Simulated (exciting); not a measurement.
## WS: 7 runs along one coordinate

System: WS (2 atoms in the cell).
Method: Kohn-Sham DFT of a periodic cell, PBEsol, all-electron LAPW+lo, shipped species files, no spin polarisation (exciting sodium).

The 7 runs differ only in the geometry, by an even scaling of the cell at fixed fractional positions. The structure was built on a prototype by a generator; it need not be a known phase.

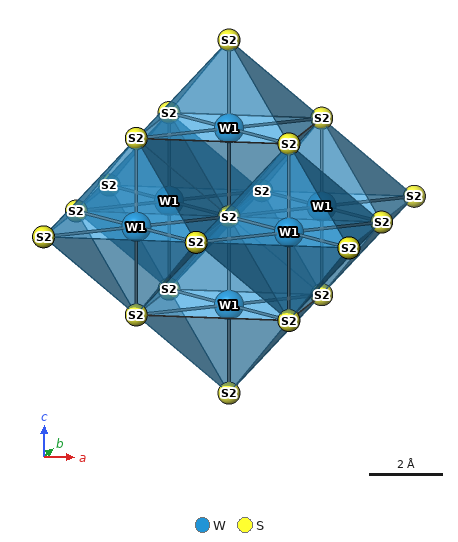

Figure 1. The structure of run 4 (polyhedral view of the cell 2 times as large as that of the calculation, set on its symmetry axes, seen slightly off an axis; polyhedra are completed across the faces of the cell; atoms are numbered from 1 in the order of the input). An atom can appear more than once, as a periodic image.

## Input of run 4
```
<input>
  <title>WS</title>
  <structure speciespath="./" tshift="false">
    <crystal scale="1">
      <basevect>-4.075128757567 4.075128757567 4.676555375045</basevect>
      <basevect>4.075128757567 -4.075128757567 4.676555375045</basevect>
      <basevect>4.075128757567 4.075128757567 -4.676555375045</basevect>
    </crystal>
    <species speciesfile="W.xml" rmt="2.3">
      <atom coord="0.500000000000 0.500000000000 0.000000000000"/>
    </species>
    <species speciesfile="S.xml" rmt="1.9">
      <atom coord="0.000000000000 0.000000000000 0.000000000000"/>
    </species>
  </structure>
  <groundstate do="fromscratch" ngridk="9 9 9" rgkmax="7.5" gmaxvr="14" lmaxapw="10" lmaxmat="10" lmaxvr="8" xctype="GGA_PBE_SOL" stype="Fermi Dirac" swidth="0.00183747" nempty="14" ValenceRelativity="iora*" epsengy="1e-05" epspot="1e-05" maxscl="60" tforce="true" outputlevel="normal"/>
</input>
```

Command:
```bash
OMP_NUM_THREADS=1 exciting_smp
```

Lattice vectors (Å) and fractional positions of run 4:
```
  -2.156465    2.156465    2.474727
   2.156465   -2.156465    2.474727
   2.156465    2.156465   -2.474727
W   0.500000  0.500000  0.000000
S   0.000000  0.000000  0.000000
```

Run 6 has the same physical settings and fractional positions; its lattice vectors (Å) are:
```
  -2.184843    2.184843    2.507292
   2.184843   -2.184843    2.507292
   2.184843    2.184843   -2.507292
```

## Results, with one run withheld

| run | volume per atom (Å³) | free energy per atom, from the lowest run given (meV) |
| --- | --- | --- |
| 1 | 21.636 | 0.00 |
| 2 | 22.096 | 74.64 |
| 3 | 22.556 | 151.16 |
| 4 | 23.017 | 228.67 |
| 5 | 23.477 | 307.25 |
| 6 | 23.937 | ? |
| 7 | 24.398 | 466.60 |

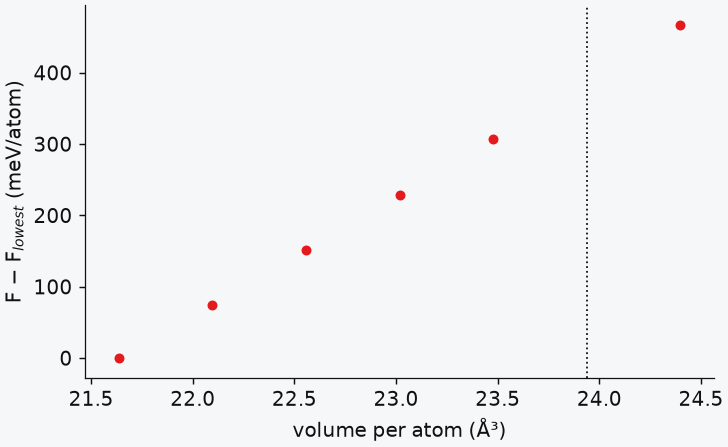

Figure 2. Free energy per atom of the runs given; the dotted line marks run 6.

Estimate the energy of run 6 from the others.

A cubic polynomial in V^(−2/3) (the Birch–Murnaghan form), fitted to the 6 runs given, misses them by at most 0.13 meV per atom. With x = V^(−2/3) − 0.12425 Å⁻², it reads F = 197.52 − 46531 x + 6.6276e+05 x² + 4.6547e+05 x³ (meV per atom). At run 6 it gives 386.55 meV per atom, and the run itself gives 386.65. The fit has no minimum inside this range.

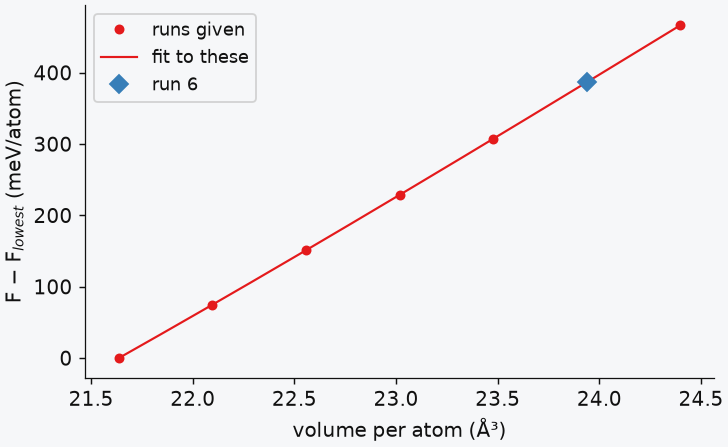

Figure 3. The fit and the withheld run.

## Some lines of the output (run 6)
```
[...]
 Absolute change in total energy   (target) :  0.245194E-03  ( 0.100000E-04)
 Total energy                               :    -16559.82555870
 Fermi energy                               :         0.25205267
 DOS at Fermi energy (states/Ha/cell)       :       118.67467464
 Absolute change in total energy   (target) :  0.105747E-03  ( 0.100000E-04)
 Total energy                               :    -16559.82555434
 Fermi energy                               :         0.25205268
 DOS at Fermi energy (states/Ha/cell)       :       118.67468136
 Absolute change in total energy   (target) :  0.435329E-05  ( 0.100000E-04)
 Total energy                               :    -16559.82555845
 DOS at Fermi energy (states/Ha/cell)       :       118.67469057
 Absolute change in total energy   (target) :  0.411009E-05  ( 0.100000E-04)
 Total energy                               :    -16559.82555781
 DOS at Fermi energy (states/Ha/cell)       :       118.67468446
```

Notes: Spin–orbit coupling is left out, which matters for W.

Wall times with 2 atoms in the input: PBEsol single point, 2.3 min; PBEsol equation of state (6 runs), 2.1 to 3 min each. They ran on one thread of Intel Xeon 6975P-C (Granite Rapids). Each time covers all that its run computed. The hosts were shared, so the times are rough.
